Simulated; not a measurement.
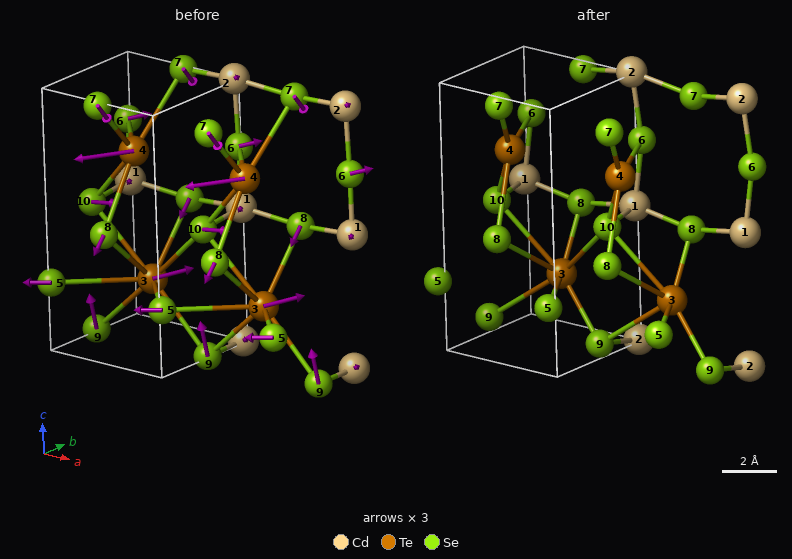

The structure of solid CdTeSe3 (a generated structure, set up in P1) (coarse preliminary run) before (left) and after (right) a relaxation, at one scale. The purple arrows give the displacements (the part carried along by the change of the cell is left out), 3 times their true length.

Style: ball-and-stick. Shown: the cell of the calculation, repeated 2 × 1 × 1 with one cell outlined, from a free direction.

These are results of DFT PBE, scalar-relativistic, plane waves, PAW, not measurements. Settings: plane-wave cutoff 420 eV; k-point mesh 4 × 4 × 2; occupations gaussian; smearing width 0.2 eV; no spin polarisation; cell and atoms relaxed; force threshold 0.025 eV/Å; at most 60 steps.

Q: Describe what moved and what it gained.

A: The run was cut off at its time limit before the relaxation converged, so the last structure is only a point on the way. The atom that moves furthest relative to the cell is Te4 (0.77 Å along [−1 −1 0]). Largest moves by element: Te 0.77 Å, Se 0.51 Å, Cd 0.08 Å. The drawn cell changes as follows: a 5.258 → 5.237 Å (−0.4 %), b 5.291 → 5.206 Å (−1.6 %), c 10.356 → 10.575 Å (+2.1 %), α 89.7° → 89.5°, β 92.4° → 91.7°, γ 89.7° → 90.0°; the volume changes by +0.1 %. Some distances before and after: Te4–Se6 3.487 → 2.386 Å, Te3–Se5 3.630 → 2.710 Å, Te3–Se5 (another image) 3.847 → 4.686 Å, Te4–Se7 3.432 → 2.827 Å. Among the angles between lasting bonds that change: Cd1–Se10–Cd1 169.5° → 151.1°, Se10–Cd1–Se10 169.5° → 151.1°, Se9–Cd2–Se9 173.0° → 155.9°. The space group stays P1 (No. 1). After 5 geometry steps the energy has fallen by 3.586 eV per cell of the calculation. The largest force component goes from 2.6 to 1.3 eV/Å. The pressure goes from −0.26 to 3.01 GPa. Cost: 7.4 min on 1 thread of Arm Neoverse V1, with other jobs on the host, peak memory 0.75 GiB.
